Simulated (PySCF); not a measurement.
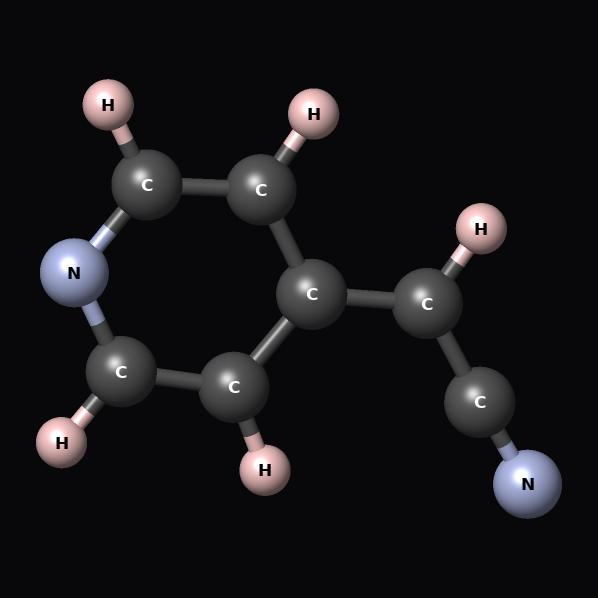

The picture shows a molecular structure as a ball-and-stick model.

The species has charge −1 and is a spin singlet. The geometry was computed by an optimisation with GFN2-xTB. No frequency run is at hand to confirm it as a minimum.

Description:

Formula C₇H₅N₂⁻. As SMILES it reads `N#C[CH-]c1ccncc1`. Independent rings (smallest set): 1 of 6 members, 1 of them aromatic. Among its groups: nitrile. The point group is Cs. All atoms lie on one plane. Coordination: 1 C linear; 6 C trigonal planar; 1 N bent.

Cost: the TDDFT CAM-B3LYP/def2-SVPD run behind this (14 atoms in its input) took 58 s of wall time on one thread of Arm Neoverse V1, with a peak memory of 1 GiB. The host was shared, so the time is rough.
